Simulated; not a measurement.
# Single-point calculation, with input and output: CH4BFN

CH4BFN, multiplicity 2, computed with r2SCAN/def2-SVP, UKS.

The geometry was optimised with r2SCAN/def2-SVP.

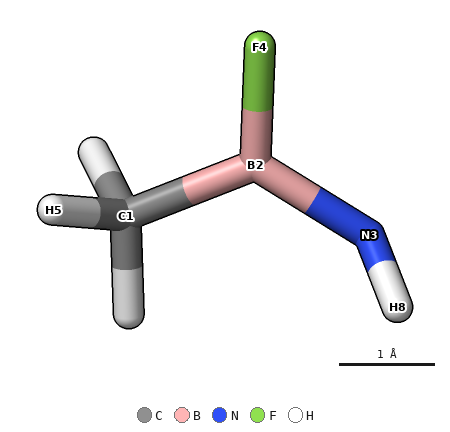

**Figure 1.** The structure (stick view, seen at a tilt; atoms are numbered from 1 in the order of the input). Bond lengths as drawn: B–C 1.57 Å, B–F 1.34 Å, B–N 1.41 Å, C–H 1.10 Å and H–N 1.02 Å.

Input:
```yaml
crystal:
  periodic: [false, false, false]
  atoms:
    - {symbol: C, position_ang: [-0.457703, 1.007463, -0.580789]}
    - {symbol: B, position_ang: [0.033687, -0.435404, -0.189274]}
    - {symbol: N, position_ang: [0.187169, -0.832470, 1.159503]}
    - {symbol: F, position_ang: [0.198717, -1.349597, -1.160626]}
    - {symbol: H, position_ang: [0.242788, 1.435752, -1.317992]}
    - {symbol: H, position_ang: [-0.555367, 1.703583, 0.263769]}
    - {symbol: H, position_ang: [-1.436587, 0.929880, -1.083913]}
    - {symbol: H, position_ang: [0.997096, -0.640308, 1.748422]}
basis:
  gaussian:
    orbitals: def2-SVP
magnetization:
  spin_polarized: true
  initial_magnetization: 1
hamiltonian:
  xc: r2scan
```

Hardware: 1 thread of Arm Neoverse V2, 112 GiB of memory available, shared host.

Command:
```bash
dft run in.yaml --threads 1 --pin off --max-ram 3480MiB --events-out events.jsonl --progress --plain --runs-dir runs
```

The program's output:
```
Functional definition: r2SCAN
  name "r2SCAN"
  parameter k0 = 0.174
  parameter k1 = 0.065
  parameter a1 = 4.9479
  exchange = r2scan_x(k0 = k0, k1 = k1, a1 = a1)
  correlation = r2scan_c
864 factors; their error is unknown
mean field evaluation 1: about -5971.6566 eV, gradient 3.9e1 eV
mean field evaluation 2: about -5968.7639 eV, gradient 4.5e1 eV
mean field evaluation 4: about -5978.4765 eV, gradient 2.7e0 eV
mean field evaluation 8: about -5978.5163 eV, gradient 1.1e-1 eV
mean field evaluation 16: about -5978.4801 eV, gradient 3.0e-4 eV
mean field -5978.48011814 eV, -219.7050919824 hartree, gradient 7.3e-5 eV, S^2 0.755606; 0 other end points of the search recorded, 0 dependent functions left out
reference -5978.48012746 eV, -219.7050923248 hartree; 16, 15 occupied and 60, 61 virtual orbitals, 864 factors
Total energy: -5978.48012746 eV, -219.7050923248 hartree
```

Key numbers:

```csv
quantity,value
outcome,converged
total energy,−219.705092 hartree
basis functions,76
⟨S²⟩,0.756
SCF solution under orbital rotations,stable
wall time,5.7 s
peak memory,0.18 GiB
```
